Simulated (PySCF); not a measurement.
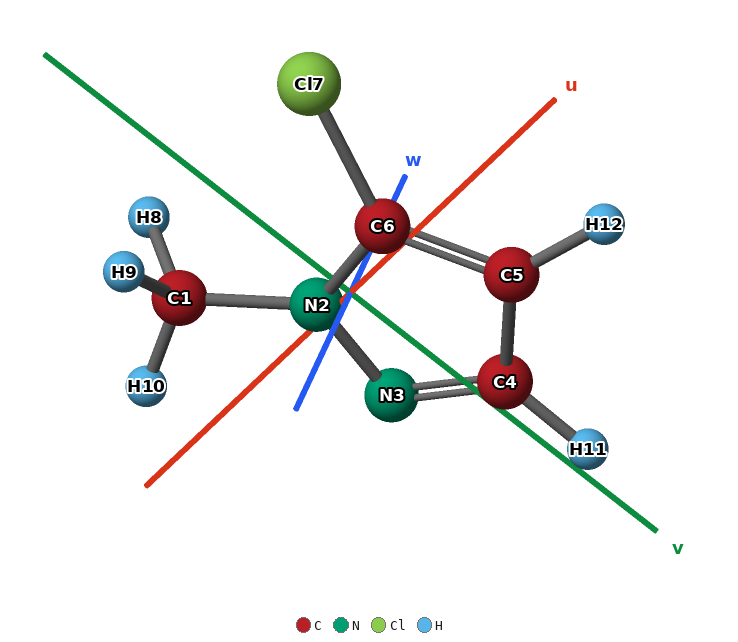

The lines u, v and w are the principal axes of the static dipole polarisability. Geometry: a distorted geometry made from a computed GFN2-xTB structure, not a minimum. Computed with B3LYP/def2-SVPD (PySCF 2.14.0).

Along which axis is the molecule most polarisable, and along which least?

Answer. Most along v, least along w.

Give the three principal values.

Answer. u 81.4, v 94.0, w 50.7 bohr³; mean 75.4, anisotropy 38.5 bohr³.

The TDDFT B3LYP/def2-SVPD run behind this (12 atoms in its input) took 28 s of wall time on one thread (processor not recorded).
